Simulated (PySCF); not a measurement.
# WNCl: relaxation and vibrations of the singlet

Where does singlet WNCl go from a bent start, is the end point a minimum, and what are its modes, charges and moments?

The runs use PySCF 2.14.0; PBE0, basis W def2-TZVP with ECP60, N def2-TZVP, Cl def2-TZVP, scalar-relativistic core potentials, no spin–orbit coupling, density fitting.

## Step 1: The system as given

3 atoms, charge 0, spin multiplicity 1.

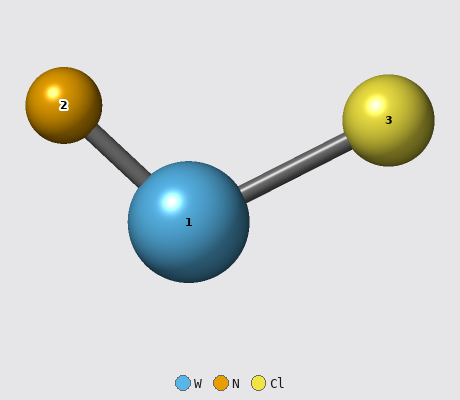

As it starts; tungsten blue, nitrogen amber, chlorine yellow; atoms are numbered from 1 in the order of the file.

Z-matrix (Å, degrees; charge 0 multiplicity 1):
```
W
N  1 1.8000
Cl 1 2.3600 2 110.00
```

## Step 2: The SCF at the typed geometry

One driver script runs all steps and calls PySCF; scf.py shows how it sets up the SCF of each step. The optimiser is the driver's own. After this first run the driver tries any further starts and a stability analysis.

Input file scf.py:

```python
from pyscf import gto, scf, dft
mol = gto.M(atom='''
W      0.000000     0.000000     0.000000
N     -1.474500     0.000000     1.032400
Cl     1.933200     0.000000     1.353600''',
    basis={'W': 'def2-TZVP', 'N': 'def2-TZVP', 'Cl': 'def2-TZVP'},
    ecp={'W': 'def2-TZVP'},
    charge=0, spin=0)
mf = dft.RKS(mol, xc='PBE0')
mf.grids.atom_grid = (50, 194)
aux = {'W': 'def2-universal-JKFIT', 'N': 'def2-universal-JKFIT', 'Cl': 'def2-universal-JKFIT'}
mf = mf.density_fit(auxbasis=aux)
mf.conv_tol = 1e-08
mf.diis_space = 10
mf.max_cycle = 60
mf.init_guess = 'minao'
mf.verbose = 4
mf.kernel()
```

Started as:

```console
$ OMP_NUM_THREADS=2 python axn.py task.json out
```

Standard output, cut to the lines that bear on the results:

```text
[... the frontier levels of the middle cycles are left out ...]
init E= -562.429382234454
  HOMO = -0.291345606800372  LUMO = -0.282276559541923  gap/eV = 0.24678
cycle= 1 E= -581.411103420495  delta_E=  -19  |g|= 1.24  |ddm|= 7.75
  HOMO = -0.283543304421912  LUMO = -0.259353944909626  gap/eV = 0.65823
cycle= 2 E= -574.779856162039  delta_E= 6.63  |g|= 4.54  |ddm|= 3.45
  HOMO = -0.196836619686465  LUMO = -0.130927620881669  gap/eV = 1.79348
cycle= 3 E= -581.763227189086  delta_E= -6.98  |g|= 0.246  |ddm|= 3.01
cycle= 4 E= -581.767815022237  delta_E= -0.00459  |g|= 0.177  |ddm|= 0.387
cycle= 5 E= -581.774854875035  delta_E= -0.00704  |g|= 0.0922  |ddm|= 0.225
cycle= 6 E= -581.776883119493  delta_E= -0.00203  |g|= 0.0201  |ddm|= 0.0623
cycle= 7 E= -581.777020082705  delta_E= -0.000137  |g|= 0.00824  |ddm|= 0.0343
cycle= 8 E= -581.777066459933  delta_E= -4.64e-05  |g|= 0.00808  |ddm|= 0.0322
cycle= 9 E= -581.777090669249  delta_E= -2.42e-05  |g|= 0.00536  |ddm|= 0.015
cycle= 10 E= -581.777131399358  delta_E= -4.07e-05  |g|= 0.00225  |ddm|= 0.0531
cycle= 11 E= -581.77713621237  delta_E= -4.81e-06  |g|= 0.000347  |ddm|= 0.0176
cycle= 12 E= -581.777136489213  delta_E= -2.77e-07  |g|= 0.000152  |ddm|= 0.00329
cycle= 13 E= -581.777136560549  delta_E= -7.13e-08  |g|= 2.96e-05  |ddm|= 0.00275
cycle= 14 E= -581.77713656125  delta_E= -7.01e-10  |g|= 1.68e-05  |ddm|= 0.00011
  HOMO = -0.233845539329629  LUMO = -0.151058064565271  gap/eV = 2.25276
Extra cycle  E= -581.777136560703  delta_E= 5.47e-10  |g|= 5.57e-05  |ddm|= 5.88e-05
converged SCF energy = -581.777136560703
```

This step, with its further starts and checks, ran for 14 s (2 threads of Intel Xeon at 2.70GHz, shared host).

The starts that the driver tried:

```
                      start  energy (Eh)
    the minimal-basis guess  -581.777137
a thermally smeared density  -581.777137
      a smeared PBE density  -581.777137
```

The test of internal stability and the other starts found no lower closed-shell solution.

## Step 3: Relaxation: bent start, singlet

The program finds Cs symmetry in the start, which this walk keeps.

scf.py: that of step 2 with these lines changed.

```diff
@@ -3,3 +3,3 @@
-W      0.000000     0.000000     0.000000
-N     -1.474500     0.000000     1.032400
-Cl     1.933200     0.000000     1.353600''',
+W     -0.201587     0.000000    -0.265284
+N     -1.676087     0.000000     0.767116
+Cl     1.731613     0.000000     1.088316''',
@@ -16 +15,0 @@
-mf.init_guess = 'minao'
```

Energy and gradient, step by step:

| step | energy (Eh) | change (kJ/mol) | largest symmetric gradient (Eh/bohr) |
| --- | --- | --- | --- |
| 0 | -581.777137 | 0.00 | 0.11674 |
| 1 | -581.804621 | -72.16 | 0.04200 |
| 2 | -581.808180 | -81.51 | 0.01006 |
| 3 | -581.808517 | -82.39 | 0.00272 |
| 4 | -581.808535 | -82.44 | 0.00006 |

The walk took 19 s.

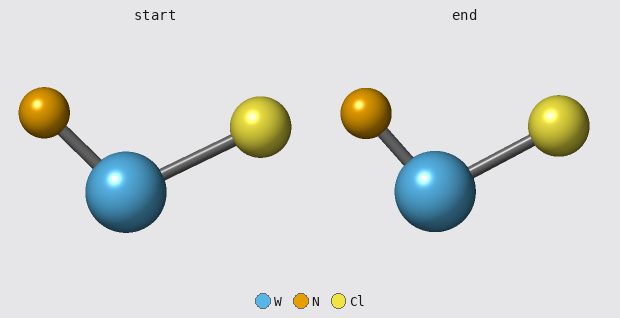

The geometry along the walk, at one scale.

End point (Cs, 4 steps, 82.4 kJ/mol gained): W–Cl 2.208 Å, W–N 1.647 Å; Cl–W–N 103.5°.

## Step 4: Frequencies

On the finer grid the gradient is checked again; gradients at displacements of ±0.02 bohr then give force constants and infrared intensities.

scf.py: that of step 3 with these lines changed.

```diff
@@ -3,3 +3,3 @@
-W     -0.201587     0.000000    -0.265284
-N     -1.676087     0.000000     0.767116
-Cl     1.731613     0.000000     1.088316''',
+W     -0.187436     0.000000    -0.261901
+N     -1.463291     0.000000     0.780165
+Cl     1.573095     0.000000     1.069992''',
@@ -10 +10 @@
-mf.grids.atom_grid = (50, 194)
+mf.grids.atom_grid = (75, 302)
@@ -13 +13 @@
-mf.conv_tol = 1e-08
+mf.conv_tol = 1e-10
```

This SCF starts from the last density.

SCF at the final geometry:

```text
init E= -581.808585882075
  HOMO = -0.223002937289503  LUMO = -0.13312076692742  gap/eV = 2.44582
cycle= 1 E= -581.808585882058  delta_E= 1.69e-11  |g|= 9.05e-06  |ddm|= 7.56e-06
  HOMO = -0.223001229042802  LUMO = -0.133118740343789  gap/eV = 2.44583
Extra cycle  E= -581.808585881817  delta_E= 2.4e-10  |g|= 3.53e-05  |ddm|= 2.5e-05
converged SCF energy = -581.808585881817
```

The whole step took 70 s.

Geometry: Cs; W–Cl 2.208 Å, W–N 1.647 Å; Cl–W–N 103.7°.

Harmonic modes (main isotopes):

```
symmetry  ω (cm⁻¹)  IR (km/mol)  μ (u)     type
      a'       260          4.7  17.11     bend
      a'       433         44.5  40.31  stretch
      a'      1179         66.6  14.99  stretch
```

Every mode is real; the point is a minimum.

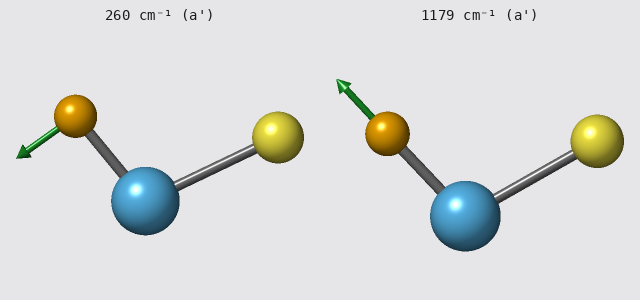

Displacements of 2 of the modes, as arrows (one member where a mode is degenerate).

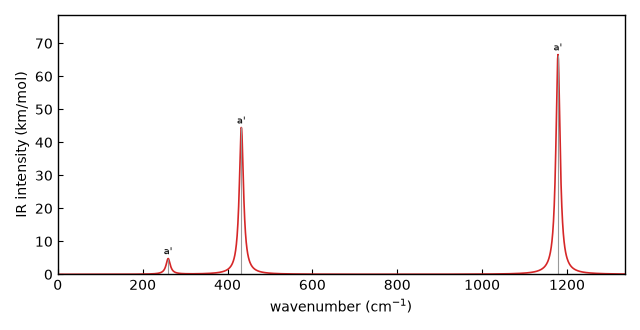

The harmonic infrared spectrum (widths in cm⁻¹). Lines are broadened to a width of 12 cm⁻¹ (Lorentzian).

Constants and moments:

| Quantity | Value |
| --- | --- |
| Dipole moment | 3.52 D |
| Highest occupied level | -6.07 eV |
| Lowest empty level | -3.62 eV |
| Rotational constants | 0.5323, 0.1106, 0.09154 cm⁻¹ |
| Zero-point energy | 11.2 kJ/mol |
| Principal polarisabilities | 68.0, 72.5, 88.7 bohr³ |
| Atomisation energy without zero-point energy | 938 kJ/mol |
| Principal traceless quadrupole moments about the centre of mass | -5.36, -2.54, 7.91 D Å |
| Entropy at 298.15 K and 1 bar | 293.0 J/(mol K) |
| Heat capacity Cp at 298.15 K | 47.3 J/(mol K) |
| Enthalpy at 298.15 K above 0 K | 11.94 kJ/mol |
| Rotational symmetry number | 1 |

Charges (e) and bond orders:

```tsv
atom	Mulliken	Löwdin	polar tensor	Mayer order to W1
W1	0.56	0.12	0.97	–
N2	-0.33	-0.28	-0.53	3.00
Cl3	-0.23	0.16	-0.43	1.27
```

Outer orbital energies (eV). occupied: -20.19, -11.86, -10.97, -10.43, -9.32, -9.26, -8.67, -6.07; empty: -3.62, -3.50, -1.52, -0.74.

Mulliken populations on W1 (outside its core potential): s 3.13, p 6.21, d 4.03, f 0.06.

## Step 5: A spin-polarised start

A stability analysis found the closed shell of the lowest minimum unstable towards spin polarisation, so the unrestricted solution is followed.

The program finds Cs symmetry in the start, which may break. Threshold on the gradient: 0.0003 Eh/bohr, with a further test on the energy change.

scf.py: that of step 4 with these lines changed.

```diff
@@ -3,3 +3,3 @@
-W     -0.187436     0.000000    -0.261901
-N     -1.463291     0.000000     0.780165
-Cl     1.573095     0.000000     1.069992''',
+W     -0.187607     0.000000    -0.262606
+N     -1.463461     0.000000     0.779460
+Cl     1.572924     0.000000     1.069287''',
@@ -9,2 +9,2 @@
-mf = dft.RKS(mol, xc='PBE0')
-mf.grids.atom_grid = (75, 302)
+mf = dft.UKS(mol, xc='PBE0')
+mf.grids.atom_grid = (50, 194)
@@ -13 +13 @@
-mf.conv_tol = 1e-10
+mf.conv_tol = 1e-08
```

Steps of the walk:

```
step  energy (Eh)  change (kJ/mol)  largest gradient (Eh/bohr)
   0  -581.824217             0.00                     0.01390
   1  -581.824999            -2.05                     0.00426
   2  -581.825149            -2.45                     0.00143
   3  -581.825154            -2.46                     0.00066
   4  -581.825155            -2.46                     0.00007
```

The walk took 24 s.

Geometry (Å) and forces (eV/Å) at some steps:

```
step 0
W   -0.188   0.000  -0.263  -0.398   0.000  -0.353
N   -1.463   0.000   0.779  -0.314   0.000  -0.009
Cl   1.573   0.000   1.069   0.712   0.000   0.362
step 1
W   -0.195   0.000  -0.256  -0.192   0.000   0.060
N   -1.488   0.000   0.770  -0.026   0.000  -0.127
Cl   1.605   0.000   1.072   0.217   0.000   0.067
step 2
W   -0.199   0.000  -0.245   0.076   0.000  -0.007
N   -1.506   0.000   0.760  -0.073   0.000   0.024
Cl   1.627   0.000   1.071  -0.003   0.000  -0.017
step 3
W   -0.198   0.000  -0.242  -0.010   0.000   0.033
N   -1.511   0.000   0.759   0.022   0.000  -0.026
Cl   1.631   0.000   1.070  -0.012   0.000  -0.007
step 4
W   -0.198   0.000  -0.242   0.005   0.000   0.003
N   -1.511   0.000   0.758   0.000   0.000  -0.005
Cl   1.631   0.000   1.070  -0.005   0.000   0.001
```

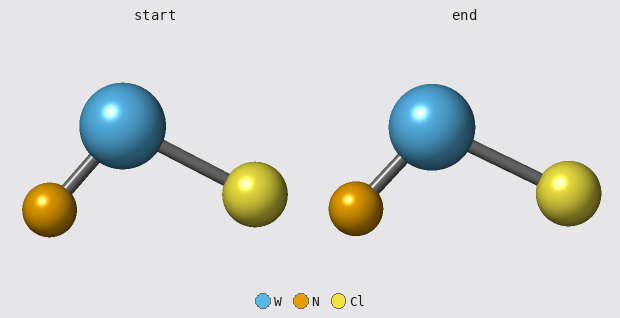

The geometry along the walk, at one scale.

End point (Cs, 4 steps, 2.5 kJ/mol gained): W–Cl 2.250 Å, W–N 1.650 Å; Cl–W–N 107.1°.

## Step 6: Is it a minimum? Harmonic modes

The same treatment as at the point before.

scf.py: that of step 5 with these lines changed.

```diff
@@ -3,3 +3,3 @@
-W     -0.187607     0.000000    -0.262606
-N     -1.463461     0.000000     0.779460
-Cl     1.572924     0.000000     1.069287''',
+W     -0.195426     0.000000    -0.255989
+N     -1.509725     0.000000     0.742363
+Cl     1.633915    -0.000000     1.053986''',
@@ -10 +10 @@
-mf.grids.atom_grid = (50, 194)
+mf.grids.atom_grid = (75, 302)
@@ -13 +13 @@
-mf.conv_tol = 1e-08
+mf.conv_tol = 1e-10
```

SCF at the final geometry:

```text
init E= -581.825264789078
[... the frontier-level lines of each cycle are left out ...]
cycle= 1 E= -581.825264789071  delta_E= 6.93e-12  |g|= 4.76e-06  |ddm|= 5.85e-06
Extra cycle  E= -581.825264788961  delta_E= 1.1e-10  |g|= 1.7e-05  |ddm|= 1.26e-05
converged SCF energy = -581.825264788961  <S^2> = 0.93507409  2S+1 = 2.1772222
```

The whole step ran for 1.9 min (2 threads of Intel Xeon at 2.70GHz, shared host).

Geometry: Cs; W–Cl 2.250 Å, W–N 1.650 Å; Cl–W–N 107.2°.

Modes, for the most abundant isotopes:

```csv
ω (cm⁻¹),IR (km/mol),μ (u)
229,5.2,17.14
404,52.3,40.19
1164,68.4,14.98
```

Every mode is real; the point is a minimum.

Here the density breaks the symmetry of the frame, and no labels are given.

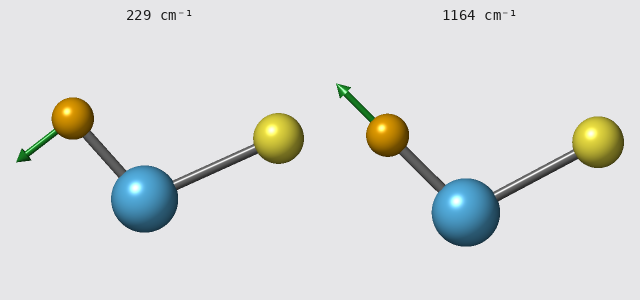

How the atoms move in 2 of the modes.

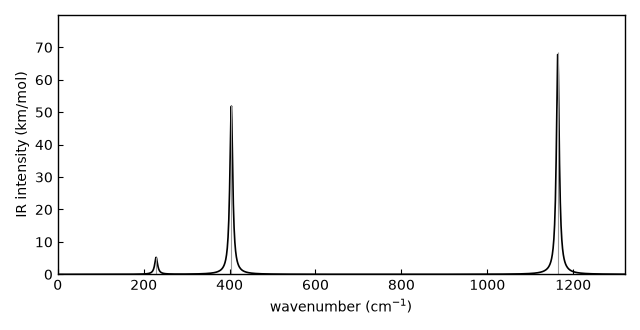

The harmonic infrared spectrum (widths in cm⁻¹). Lines are broadened to a width of 8 cm⁻¹ (Lorentzian).

Constants and moments:

```
Dipole moment                                                   : 3.94 D
Highest occupied level                                          : -6.61 eV
Lowest empty level                                              : -3.24 eV
Rotational constants                                            : 0.5561, 0.105, 0.0883 cm⁻¹
Zero-point energy                                               : 10.7 kJ/mol
Principal polarisabilities                                      : 61.3, 63.1, 76.9 bohr³
Atomisation energy without zero-point energy                    : 982 kJ/mol
Principal traceless quadrupole moments about the centre of mass : -6.40, 1.14, 5.27 D Å
Entropy at 298.15 K and 1 bar                                   : 294.5 J/(mol K)
Heat capacity Cp at 298.15 K                                    : 47.9 J/(mol K)
Enthalpy at 298.15 K above 0 K                                  : 12.13 kJ/mol
Rotational symmetry number                                      : 1
Spin squared ⟨S²⟩                                               : 0.935
```

Populations by atom (charges in e):

| atom | Mulliken | Löwdin | polar tensor | spin (Mulliken) | Mayer order to W1 |
| --- | --- | --- | --- | --- | --- |
| W1 | 0.66 | 0.22 | 1.08 | 0.00 | – |
| N2 | -0.35 | -0.29 | -0.58 | 0.00 | 2.98 |
| Cl3 | -0.31 | 0.07 | -0.50 | 0.00 | 1.15 |

Outer orbital energies (eV). α occupied: -20.01, -11.36, -10.46, -10.06, -9.21, -9.06, -8.45, -6.61; empty: -3.24, -2.95, -1.47, -0.63. β occupied: -20.01, -11.36, -10.46, -10.06, -9.21, -9.06, -8.45, -6.61; empty: -3.24, -2.95, -1.47, -0.63.

Mulliken populations on W1 (outside its core potential): s 2.83, p 6.25, d 4.20, f 0.06.

## Step 7: The points found, side by side

| spin | group | bonds | imaginary modes (cm⁻¹) | ΔE (kJ/mol) | with zero-point energy |
| --- | --- | --- | --- | --- | --- |
| broken-symmetry (Ms = 0) | Cs (density of lower symmetry) | W–Cl 2.250 Å, W–N 1.650 Å | none | 0.0 | 0.0 |
| singlet | Cs | W–Cl 2.208 Å, W–N 1.647 Å | none | 43.8 | 44.2 |

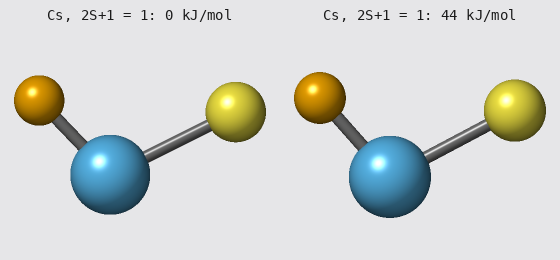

The points, lowest first (tungsten blue, nitrogen amber, chlorine yellow).

## Step 8: Outcome

```
                                          quantity                                     value
                                           minimum              broken-symmetry (Ms = 0), Cs
                                          geometry  W–Cl 2.250 Å, W–N 1.650 Å; Cl–W–N 107.2°
                                wavenumbers (cm⁻¹)                            229, 404, 1164
                                     dipole moment                                    3.94 D
highest occupied, lowest empty level (either spin)                           -6.61, -3.24 eV
                         polar-tensor charge of W1                                   +1.08 e
                                 zero-point energy                               10.7 kJ/mol
                               entropy at 298.15 K                           294.5 J/(mol K)
         atomisation energy (no zero-point energy)                                982 kJ/mol
                                              ⟨S²⟩                                     0.935
```

What this shows: The bent start keeps its Cs symmetry and ends in a minimum. The determinant is spin-contaminated (⟨S²⟩ = 0.94 against 0.00), so it is no pure spin state. The strongest infrared band lies at 1164 cm⁻¹ (stretch). Only this shape and spin were tried, so other structures or states may lie lower. The determinant is spin-contaminated (⟨S²⟩ = 0.94, pure value 0.00). The SCF density has lower symmetry than the nuclear frame. Spin–orbit coupling, left out here, can matter for elements this heavy.

The search up to here took 4.2 min.
